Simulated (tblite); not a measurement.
# C2H10B3N: saddle-point search

C2H10B3N, SMILES BN(B)B(C)C, computed with GFN2-xTB saddle search (eigenvector following) and harmonic vibrations, gas phase (tblite 0.8.0).

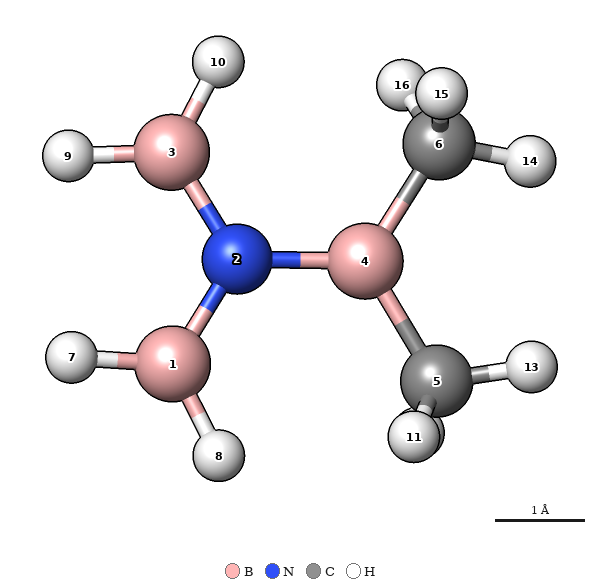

**Figure 1.** The structure as given in the input (ball-and-stick view, seen on its broad side; atoms are numbered from 1 in the order of the input). Bond lengths as drawn: B–C 1.59 Å, B–H 1.17 Å, B–N 1.43 to 1.46 Å and C–H 1.09 Å.

Input file:
```
{"job": {"xc": "GFN2-xTB", "basis": "xTB", "kind": "saddle"}, "charge": 0, "multiplicity": 1}
B      1.814619    -1.030039    -0.186858
N      0.950667     0.104229    -0.041211
B      1.563363     1.396738     0.040301
B     -0.499484    -0.052566     0.022560
C     -1.174684    -1.485776     0.096477
C     -1.474207     1.198994     0.019851
H      2.961580    -0.860345    -0.342975
H      1.398761    -2.121384    -0.178620
H      2.728772     1.475848     0.106336
H      0.925726     2.375144     0.068312
H     -0.798046    -2.168444    -0.659585
H     -0.974442    -1.957054     1.058922
H     -2.255872    -1.439656    -0.012449
H     -2.499147     0.922399     0.253911
H     -1.491336     1.667806    -0.964678
H     -1.176270     1.974106     0.719707
```

The first line tells a small driver script what to run in tblite; the rest is the geometry in Å.

Machine: 1 CPU thread, shared host.

Launch command:
```bash
OMP_NUM_THREADS=1 python <driver script> task.json out
```

Output:
```
step      E/eV     max force
  0    -437.10963   0.0452
  1    -437.11954   0.0763
  2    -437.12148   0.2857
  3    -437.12226   0.0516
  4    -437.12523   0.0896
  5    -437.12735   0.0841
  6    -437.12932   0.0436
  7    -437.12971   0.0195
  8    -437.12976   0.0176
  9    -437.12976   0.0153
 10    -437.12977   0.0062
 11    -437.12978   0.0014
lowest wavenumbers (cm-1): -89.3 67.6 134.5 144.9 219.1 273.9
```

Trajectory as extended XYZ (Å, eV, eV/Å), 12 frames, from step=0 to step=11:
```
16
Properties=species:S:1:pos:R:3:forces:R:3 step=0 energy=-437.10963
B     1.8146   -1.0300   -0.1869   -0.0240   0.0220  -0.0170
N     0.9507    0.1042   -0.0412    0.0360  -0.0080   0.0000
B     1.5634    1.3967    0.0403   -0.0180  -0.0070   0.0220
B    -0.4995   -0.0526    0.0226   -0.0340   0.0000   0.0030
C    -1.1747   -1.4858    0.0965   -0.0030  -0.0030   0.0000
C    -1.4742    1.1990    0.0199    0.0200   0.0060  -0.0040
H     2.9616   -0.8603   -0.3430    0.0080   0.0010   0.0420
H     1.3988   -2.1214   -0.1786   -0.0050   0.0040   0.0080
H     2.7288    1.4758    0.1063    0.0040   0.0010  -0.0450
H     0.9257    2.3751    0.0683   -0.0010  -0.0070  -0.0090
H    -0.7980   -2.1684   -0.6596   -0.0170  -0.0220  -0.0200
H    -0.9744   -1.9571    1.0589    0.0320   0.0200  -0.0190
H    -2.2559   -1.4397   -0.0124    0.0010  -0.0070   0.0000
H    -2.4991    0.9224    0.2539   -0.0180   0.0040  -0.0020
H    -1.4913    1.6678   -0.9647    0.0360  -0.0160   0.0220
H    -1.1763    1.9741    0.7197   -0.0140   0.0120   0.0190
16
Properties=species:S:1:pos:R:3:forces:R:3 step=1 energy=-437.11954
B     1.8125   -1.0331   -0.1522   -0.0050   0.0220  -0.0050
N     0.9472    0.1039   -0.0409    0.0330  -0.0040  -0.0010
B     1.5566    1.3997    0.0060    0.0170  -0.0080   0.0070
B    -0.5033   -0.0538    0.0237   -0.0120   0.0010   0.0010
C    -1.1743   -1.4893    0.0837   -0.0020  -0.0250   0.0060
C    -1.4720    1.2018    0.0323   -0.0060   0.0420  -0.0140
H     2.9657   -0.8687   -0.2676   -0.0130   0.0010   0.0250
H     1.3925   -2.1229   -0.1437   -0.0020   0.0020   0.0070
H     2.7250    1.4867    0.0070   -0.0420  -0.0040  -0.0250
H     0.9140    2.3740    0.0586    0.0070  -0.0080  -0.0080
H    -0.8208   -2.1505   -0.7043   -0.0230   0.0100   0.0100
H    -0.9373   -1.9852    1.0259    0.0090   0.0200  -0.0430
H    -2.2591   -1.4448    0.0114    0.0220  -0.0090   0.0050
H    -2.5086    0.9250    0.2159    0.0300   0.0210  -0.0120
H    -1.4438    1.7120   -0.9326    0.0150  -0.0290   0.0690
H    -1.1944    1.9452    0.7769   -0.0280  -0.0320  -0.0240
16
Properties=species:S:1:pos:R:3:forces:R:3 step=2 energy=-437.12148
B     1.8084   -1.0346   -0.1338    0.0650  -0.0060  -0.0070
N     0.9446    0.1036   -0.0340    0.0220   0.0180   0.0000
B     1.5533    1.4004   -0.0047   -0.0090  -0.0210   0.0040
B    -0.5065   -0.0528    0.0263    0.0000  -0.0100   0.0040
C    -1.1716   -1.4908    0.0893   -0.0220  -0.1910   0.0430
C    -1.4722    1.2046    0.0268   -0.0110   0.0190  -0.0140
H     2.9710   -0.8747   -0.1781   -0.1070  -0.0190   0.0150
H     1.3779   -2.1208   -0.1849    0.0330   0.0340   0.0050
H     2.7197    1.4881   -0.0061    0.0050  -0.0040  -0.0140
H     0.9111    2.3751    0.0268   -0.0070   0.0030  -0.0070
H    -0.8742   -2.1142   -0.7605   -0.0980   0.1180   0.1910
H    -0.8559   -2.0315    0.9910   -0.0890   0.1210  -0.2430
H    -2.2640   -1.4471    0.1003    0.2030  -0.0440   0.0000
H    -2.5127    0.9321    0.1922    0.0240   0.0110  -0.0110
H    -1.4256    1.7223   -0.9321    0.0100  -0.0110   0.0410
H    -1.2034    1.9401    0.7817   -0.0170  -0.0180  -0.0080
16
Properties=species:S:1:pos:R:3:forces:R:3 step=3 energy=-437.12226
B     1.8115   -1.0332   -0.1482    0.0050   0.0060  -0.0020
N     0.9460    0.1032   -0.0407    0.0180  -0.0010   0.0000
B     1.5540    1.3997   -0.0009    0.0090  -0.0050   0.0020
B    -0.5048   -0.0544    0.0234   -0.0070   0.0010   0.0000
C    -1.1739   -1.4905    0.0881   -0.0030  -0.0200   0.0060
C    -1.4710    1.2028    0.0308   -0.0060   0.0280  -0.0090
H     2.9681   -0.8694   -0.2277   -0.0200  -0.0030   0.0180
H     1.3887   -2.1222   -0.1703    0.0040   0.0100   0.0060
H     2.7215    1.4877   -0.0058   -0.0230  -0.0020  -0.0170
H     0.9107    2.3736    0.0462    0.0040  -0.0040  -0.0060
H    -0.8370   -2.1442   -0.7135   -0.0180   0.0110   0.0090
H    -0.9147   -1.9941    1.0198    0.0050   0.0120  -0.0340
H    -2.2600   -1.4475    0.0390    0.0200  -0.0060   0.0070
H    -2.5113    0.9278    0.1933    0.0220   0.0140  -0.0110
H    -1.4239    1.7271   -0.9247    0.0100  -0.0160   0.0480
H    -1.2039    1.9337    0.7912   -0.0200  -0.0240  -0.0150
16
Properties=species:S:1:pos:R:3:forces:R:3 step=4 energy=-437.12523
B     1.8111   -1.0340   -0.1372    0.0130   0.0050   0.0000
N     0.9442    0.1023   -0.0437    0.0120   0.0030   0.0000
B     1.5497    1.4002   -0.0192    0.0070  -0.0060   0.0000
B    -0.5065   -0.0558    0.0217   -0.0010   0.0040  -0.0010
C    -1.1738   -1.4923    0.0891   -0.0030  -0.0130   0.0040
C    -1.4692    1.2040    0.0336   -0.0170   0.0570  -0.0140
H     2.9698   -0.8714   -0.1841   -0.0270  -0.0040   0.0090
H     1.3873   -2.1220   -0.1764    0.0050   0.0050   0.0060
H     2.7164    1.4912   -0.0451   -0.0150  -0.0020  -0.0090
H     0.9044    2.3725    0.0313    0.0030  -0.0010  -0.0050
H    -0.8487   -2.1397   -0.7224   -0.0130   0.0100   0.0040
H    -0.8989   -2.0021    1.0123    0.0040   0.0040  -0.0230
H    -2.2604   -1.4509    0.0565    0.0140  -0.0030   0.0080
H    -2.5161    0.9292    0.1548    0.0520   0.0260  -0.0120
H    -1.3880    1.7628   -0.9008   -0.0040  -0.0360   0.0820
H    -1.2215    1.9060    0.8295   -0.0310  -0.0490  -0.0500
16
Properties=species:S:1:pos:R:3:forces:R:3 step=5 energy=-437.12735
B     1.8098   -1.0351   -0.1255    0.0300  -0.0140  -0.0020
N     0.9429    0.1019   -0.0427    0.0040   0.0110   0.0000
B     1.5471    1.4007   -0.0335   -0.0100  -0.0050  -0.0010
B    -0.5078   -0.0557    0.0211    0.0010   0.0010   0.0010
C    -1.1726   -1.4932    0.0923   -0.0100  -0.0560   0.0130
C    -1.4686    1.2054    0.0342   -0.0100   0.0320  -0.0070
H     2.9710   -0.8744   -0.1282   -0.0560  -0.0120   0.0020
H     1.3830   -2.1213   -0.2006    0.0220   0.0310   0.0080
H     2.7131    1.4918   -0.0490    0.0060   0.0000  -0.0030
H     0.9004    2.3736   -0.0116    0.0060  -0.0100  -0.0020
H    -0.8770   -2.1222   -0.7473   -0.0330   0.0390   0.0530
H    -0.8603   -2.0237    0.9936   -0.0220   0.0310  -0.0750
H    -2.2611   -1.4525    0.1010    0.0660  -0.0120   0.0060
H    -2.5177    0.9322    0.1293    0.0280   0.0140  -0.0080
H    -1.3673    1.7851   -0.8838   -0.0020  -0.0190   0.0450
H    -1.2349    1.8875    0.8506   -0.0190  -0.0300  -0.0310
16
Properties=species:S:1:pos:R:3:forces:R:3 step=6 energy=-437.12932
B     1.8099   -1.0361   -0.0952   -0.0010  -0.0090  -0.0010
N     0.9426    0.1027   -0.0427    0.0070  -0.0030   0.0000
B     1.5456    1.4019   -0.0600   -0.0010  -0.0090   0.0000
B    -0.5080   -0.0554    0.0216    0.0020   0.0000   0.0000
C    -1.1724   -1.4939    0.0776    0.0010  -0.0290   0.0040
C    -1.4680    1.2061    0.0452   -0.0050   0.0250  -0.0030
H     2.9691   -0.8744   -0.1162   -0.0150  -0.0050   0.0000
H     1.3852   -2.1251   -0.1223    0.0140   0.0300   0.0030
H     2.7115    1.4938   -0.0941   -0.0020  -0.0010   0.0000
H     0.8982    2.3740   -0.0420    0.0020  -0.0030  -0.0010
H    -0.8992   -2.0982   -0.7867   -0.0160   0.0220   0.0310
H    -0.8392   -2.0501    0.9537   -0.0130   0.0170  -0.0380
H    -2.2591   -1.4530    0.1138    0.0260  -0.0060   0.0020
H    -2.5190    0.9323    0.1102    0.0190   0.0100  -0.0040
H    -1.3464    1.8143   -0.8507   -0.0050  -0.0170   0.0310
H    -1.2507    1.8612    0.8878   -0.0120  -0.0220  -0.0260
16
Properties=species:S:1:pos:R:3:forces:R:3 step=7 energy=-437.12971
B     1.8105   -1.0359   -0.0815   -0.0040  -0.0040  -0.0010
N     0.9427    0.1028   -0.0418    0.0040  -0.0020   0.0000
B     1.5454    1.4018   -0.0712   -0.0010  -0.0050   0.0000
B    -0.5079   -0.0553    0.0224    0.0010  -0.0010   0.0000
C    -1.1726   -1.4939    0.0704    0.0030  -0.0120   0.0020
C    -1.4680    1.2061    0.0508   -0.0010   0.0050  -0.0010
H     2.9689   -0.8742   -0.1114   -0.0030  -0.0020   0.0000
H     1.3868   -2.1250   -0.0879    0.0060   0.0150   0.0020
H     2.7111    1.4935   -0.1099    0.0000  -0.0010   0.0000
H     0.8980    2.3739   -0.0589    0.0000  -0.0010   0.0000
H    -0.9097   -2.0860   -0.8048   -0.0060   0.0110   0.0150
H    -0.8308   -2.0622    0.9342   -0.0060   0.0080  -0.0160
H    -2.2584   -1.4530    0.1188    0.0080  -0.0030   0.0010
H    -2.5190    0.9324    0.1069    0.0030   0.0020  -0.0010
H    -1.3413    1.8232   -0.8371   -0.0010  -0.0030   0.0070
H    -1.2557    1.8519    0.9009   -0.0030  -0.0050  -0.0060
16
Properties=species:S:1:pos:R:3:forces:R:3 step=8 energy=-437.12976
B     1.8116   -1.0357   -0.0700   -0.0050  -0.0020   0.0000
N     0.9429    0.1027   -0.0420    0.0030   0.0000   0.0000
B     1.5451    1.4017   -0.0827   -0.0050  -0.0040   0.0000
B    -0.5077   -0.0555    0.0224   -0.0020   0.0010   0.0000
C    -1.1735   -1.4939    0.0604    0.0030   0.0140   0.0000
C    -1.4675    1.2060    0.0606    0.0050  -0.0060   0.0000
H     2.9697   -0.8735   -0.1064   -0.0020  -0.0010   0.0000
H     1.3892   -2.1251   -0.0590    0.0030   0.0110   0.0010
H     2.7107    1.4934   -0.1186    0.0020   0.0000   0.0000
H     0.8973    2.3737   -0.0831    0.0010  -0.0040   0.0000
H    -0.9077   -2.0818   -0.8155    0.0060  -0.0070  -0.0150
H    -0.8365   -2.0661    0.9222    0.0070  -0.0080   0.0130
H    -2.2588   -1.4529    0.1047   -0.0140   0.0030   0.0000
H    -2.5179    0.9322    0.1193   -0.0090  -0.0030   0.0010
H    -1.3446    1.8269   -0.8246    0.0020   0.0040  -0.0060
H    -1.2522    1.8478    0.9125    0.0030   0.0040   0.0060
16
Properties=species:S:1:pos:R:3:forces:R:3 step=9 energy=-437.12976
B     1.8109   -1.0356   -0.0720    0.0020  -0.0070  -0.0010
N     0.9427    0.1028   -0.0417   -0.0020  -0.0020   0.0000
B     1.5450    1.4015   -0.0791    0.0050   0.0010   0.0000
B    -0.5079   -0.0554    0.0229    0.0010   0.0000   0.0000
C    -1.1729   -1.4939    0.0655   -0.0010  -0.0110   0.0000
C    -1.4677    1.2060    0.0542   -0.0050   0.0110   0.0000
H     2.9690   -0.8737   -0.1139   -0.0040  -0.0020   0.0000
H     1.3879   -2.1246   -0.0570    0.0050   0.0080   0.0000
H     2.7106    1.4933   -0.1237   -0.0030   0.0000   0.0010
H     0.8974    2.3733   -0.0673    0.0000   0.0030   0.0010
H    -0.9159   -2.0776   -0.8170   -0.0050   0.0060   0.0120
H    -0.8259   -2.0705    0.9213   -0.0060   0.0070  -0.0110
H    -2.2583   -1.4530    0.1212    0.0090  -0.0020   0.0000
H    -2.5195    0.9322    0.1006    0.0120   0.0050  -0.0010
H    -1.3345    1.8321   -0.8266   -0.0040  -0.0080   0.0120
H    -1.2608    1.8432    0.9126   -0.0050  -0.0080  -0.0120
16
Properties=species:S:1:pos:R:3:forces:R:3 step=10 energy=-437.12977
B     1.8112   -1.0356   -0.0709    0.0000  -0.0030   0.0000
N     0.9428    0.1028   -0.0415    0.0000  -0.0010   0.0000
B     1.5452    1.4015   -0.0799    0.0020  -0.0010   0.0000
B    -0.5078   -0.0553    0.0230    0.0000  -0.0010   0.0000
C    -1.1731   -1.4938    0.0629    0.0010   0.0000   0.0000
C    -1.4677    1.2060    0.0568    0.0010  -0.0040   0.0000
H     2.9692   -0.8738   -0.1125   -0.0020  -0.0010   0.0000
H     1.3885   -2.1245   -0.0555    0.0020   0.0040   0.0010
H     2.7107    1.4932   -0.1236   -0.0010   0.0000   0.0000
H     0.8977    2.3735   -0.0699   -0.0010   0.0010   0.0000
H    -0.9119   -2.0791   -0.8168    0.0000   0.0000   0.0000
H    -0.8309   -2.0688    0.9213    0.0000   0.0000   0.0000
H    -2.2586   -1.4529    0.1131   -0.0010   0.0000   0.0000
H    -2.5186    0.9323    0.1106   -0.0030  -0.0020   0.0000
H    -1.3406    1.8276   -0.8273    0.0010   0.0030  -0.0050
H    -1.2561    1.8470    0.9102    0.0020   0.0030   0.0050
16
Properties=species:S:1:pos:R:3:forces:R:3 step=11 energy=-437.12978
B     1.8111   -1.0356   -0.0716    0.0000  -0.0010   0.0000
N     0.9428    0.1028   -0.0423    0.0000   0.0000   0.0000
B     1.5451    1.4015   -0.0790    0.0000   0.0010   0.0000
B    -0.5078   -0.0554    0.0227    0.0000   0.0000   0.0000
C    -1.1731   -1.4938    0.0631    0.0000   0.0000   0.0000
C    -1.4677    1.2060    0.0554    0.0000   0.0000   0.0000
H     2.9687   -0.8739   -0.1233   -0.0010   0.0000   0.0000
H     1.3890   -2.1244   -0.0451    0.0010   0.0010   0.0000
H     2.7104    1.4930   -0.1306   -0.0010   0.0000   0.0000
H     0.8980    2.3737   -0.0587    0.0010  -0.0010   0.0000
H    -0.9095   -2.0807   -0.8148    0.0000   0.0000   0.0000
H    -0.8330   -2.0672    0.9235    0.0000   0.0000   0.0000
H    -2.2587   -1.4530    0.1105    0.0000   0.0000   0.0000
H    -2.5190    0.9322    0.1038    0.0000   0.0000   0.0000
H    -1.3364    1.8308   -0.8260    0.0000   0.0000   0.0000
H    -1.2598    1.8441    0.9123    0.0000   0.0000   0.0000
```

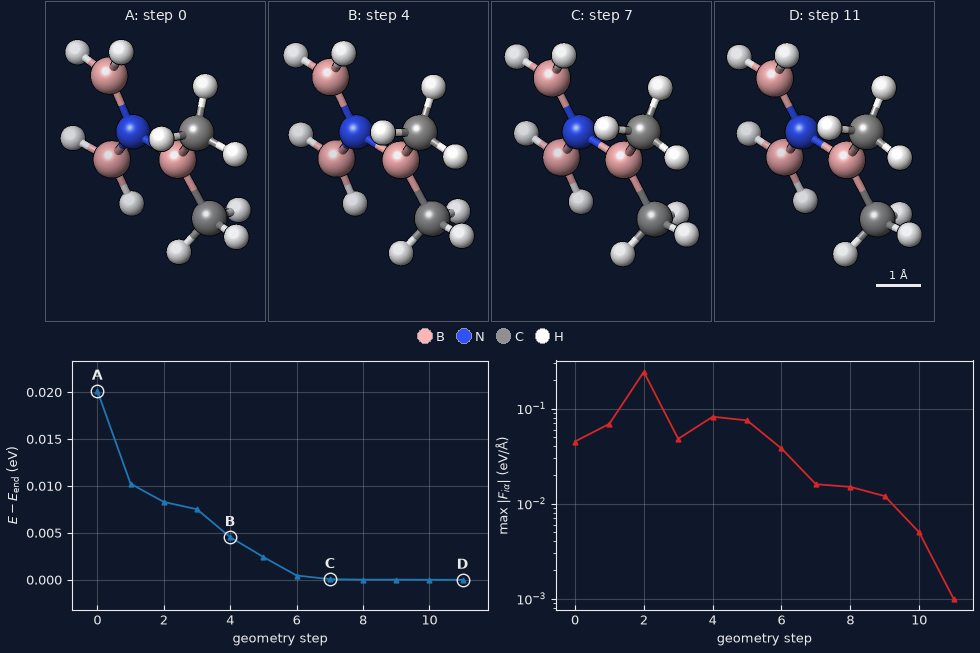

**Figure 2.** Frames of the saddle-point search (ball-and-stick view, seen at a tilt) above the curves, on which the letters mark them (steps are counted from 0).

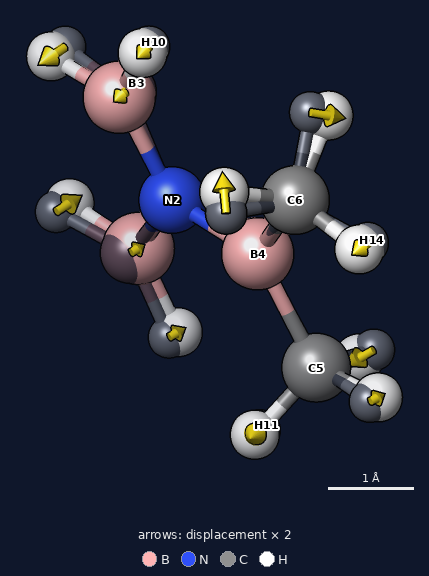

**Figure 3.** Start (faint) and end (solid) with the displacements as yellow arrows, magnified 2 times (ball-and-stick view, seen at a tilt). The two geometries are laid on each other by the best rigid fit. Over 11 geometry steps the energy falls by 0.020 eV. Largest force component: 0.045 eV/Å at the start, 0.001 eV/Å at the end. The atom that moves furthest after the best rigid fit is H15 (0.26 Å). Largest moves by element: H 0.26 Å, B 0.12 Å, C 0.04 Å, N 0.01 Å. (Atoms are counted from 1 in the order of the input.)

Results in brief:

| quantity | value |
| --- | --- |
| outcome | converged |
| total energy | −437.1298 eV |
| point group | C2v |
| wall time | 3 s |
| peak memory | 0.19 GiB |

Hardware used: one thread of Arm Neoverse V1. The machine was shared with other jobs.
